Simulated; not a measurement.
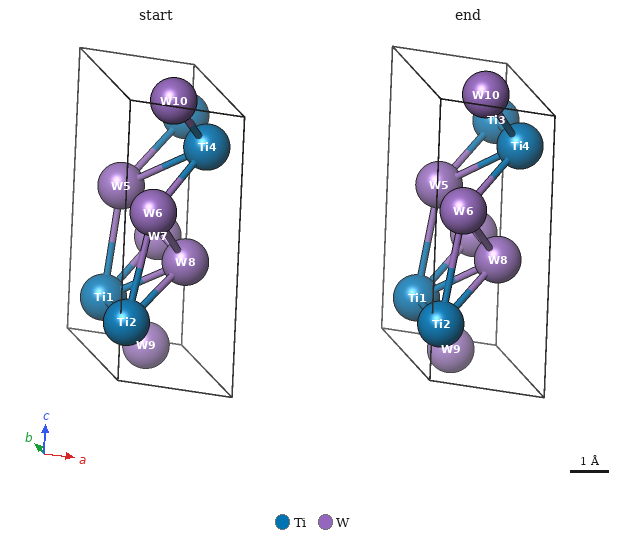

The structure of a crystal of Ti2W3 (a generated structure, set up in P1) (coarse preliminary run) before (left) and after (right) a relaxation, at one scale.

The picture is a ball-and-stick view of the cell of the calculation, seen slightly off an axis.

All numbers below come from DFT PBE, scalar-relativistic, plane waves, PAW.

Input file:
```yaml
crystal:
  lattice:
    - [3.1840197031, 0.0386921333, -0.0094062699]
    - [-0.0773842666, -6.3775709075, 0.0142095266]
    - [-1.54920182, 1.5927680002, -7.9546838452]
  atoms:
    - { symbol: Ti, position: [0.0950588222, 0.5497876255, 0.1996325339] }
    - { symbol: Ti, position: [0.0796947816, 0.0609820016, 0.2006598427] }
    - { symbol: Ti, position: [0.9328137499, 0.9680477964, 0.819642905] }
    - { symbol: Ti, position: [0.8814706779, 0.4318898648, 0.8048901753] }
    - { symbol: W, position: [0.2536252361, 0.6551233603, 0.5873725947] }
    - { symbol: W, position: [0.3154344937, 0.1574273952, 0.5882818731] }
    - { symbol: W, position: [0.6802122236, 0.8445193927, 0.3969983247] }
    - { symbol: W, position: [0.7062717122, 0.358449372, 0.3978703099] }
    - { symbol: W, position: [0.5727545839, 0.7442365955, 0.0210768969] }
    - { symbol: W, position: [0.4826637188, 0.229536596, -0.0164254562] }
basis:
  ecutwfc: 420
kpoints:
  mp_grid: { grid: [8, 4, 8] }
hamiltonian:
  xc: pbe
scf:
  occupations: { method: gaussian, width: 0.2 }
  lower_state_search: "off"
output:
  forces: true
  stress: true
  eigenvalues: true
relax:
  adjacent_minimum: "off"
  f_tol: 0.025
  max_steps: 60
  cell: { stress_tol: 0.25 }
```

Run as
```bash
dft run input.yaml --threads 1 --pin off --max-ram 3072MiB --backend cpu --events-out ev --progress --plain --runs-dir out
```

What changed between the two?

Answer. The run was cut off at its time limit before the relaxation converged, so the last structure is only a point on the way. The largest move relative to the cell is that of W9, 0.27 Å roughly along [−3 0 −1]. Largest moves by element: W 0.27 Å, Ti 0.18 Å. The drawn cell changes as follows: a 3.184 → 3.198 Å (+0.4 %), b 6.378 → 6.386 Å (+0.1 %), c 8.259 → 8.303 Å (+0.5 %), α 101.1° → 101.2°, β 100.5° → 101.2°, γ 91.4° → 90.2°; the volume changes by +0.9 %. Some distances before and after: Ti3–W10 2.409 → 2.743 Å, Ti4–W9 2.997 → 2.743 Å, W7–W9 3.000 → 3.241 Å, Ti1–W9 2.528 → 2.754 Å. The space group stays P1 (No. 1). The energy falls by 119 meV per atom in 2 geometry steps. The largest force component goes from 1.9 to 0.13 eV/Å. Pressure: 2.15 GPa at the start and −2.49 GPa at the end.

Time and hardware: the PBE cell relaxation behind this (10 atoms in its input) was stopped at its time limit after 9.3 min of wall time on one thread of Intel Xeon Platinum 8259CL (Skylake/Cascade Lake), with a peak memory of 1.3 GiB. The host was shared, so the time is rough. The program was a development build.
